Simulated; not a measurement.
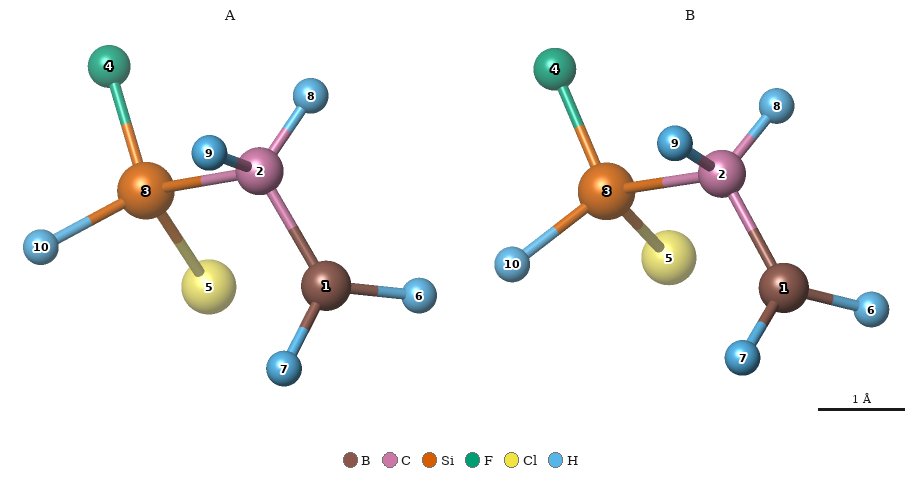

Two geometries of CH5BClFSi, drawn at one scale. One is the start of a relaxation, the other its converged end. The picture is a ball-and-stick view, seen from a free direction.

Method: RKS PBE0-D4/def2-TZVP. (force threshold 0.005 eV/Å; at most 150 steps)

### Which of the two is the end point?

Structure B is the relaxed one. The start comes from PBE-D4/def2-SVP. The atom that moves furthest after the best rigid fit is Cl5 (0.40 Å). By element the largest moves are Cl 0.40 Å, H 0.32 Å, F 0.29 Å, B 0.11 Å, C 0.09 Å, Si 0.04 Å. Among the contacts that change: Si3–F4 1.635 → 1.592 Å, Si3–Cl5 2.077 → 2.042 Å, B1–H7 1.219 → 1.197 Å, B1–H6 1.215 → 1.195 Å. Among the angles between lasting bonds that change: B1–C2–Si3 106.2° → 110.9°. Over 15 accepted moves (16 points after the start) the energy falls by 1.78 kcal/mol. Largest force component: 1.1 eV/Å at the start, 0.0041 eV/Å at the end. The line search rejected the trial step at point 12 of the run, counted from 0. Cost: 62 s on 4 threads of Arm Neoverse V1 (shared host).
